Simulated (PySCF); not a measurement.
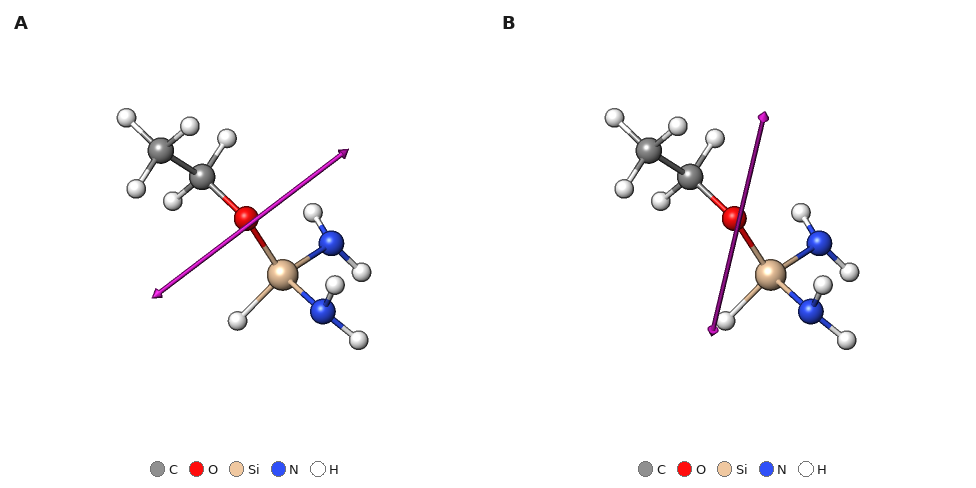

The double arrows show the directions of two transition dipoles from the ground state (lengths mean nothing). The computed structure is the end point of a GFN2-xTB optimisation. No frequency run is at hand to confirm it as a minimum. Level of theory: TDDFT PBE0/def2-SVPD, vertical, gas phase, core orbitals frozen in the response (PySCF 2.14.0).

Question. One belongs to singlet state 2 and one to singlet state 5. Which is which?

Answer. A: state 2, 6.62 eV (187 nm), oscillator strength 0.053, mainly HOMO−1 → LUMO (weight 0.74).
B: state 5, 7.49 eV (166 nm), oscillator strength 0.016, mainly HOMO−2 → LUMO (weight 0.70).

The geometry is semi-empirical. Around Si such bond lengths and angles can be off by a tenth of an ångström or more and by several degrees, and values that hang on the shape move with them.

Timing: a run of the TDDFT PBE0/def2-SVPD calculation behind this (16 atoms in its input) took 29 s of wall time on one thread of Arm Neoverse V1, with a peak memory of 0.85 GiB. The host was shared with other jobs, which can slow a run.
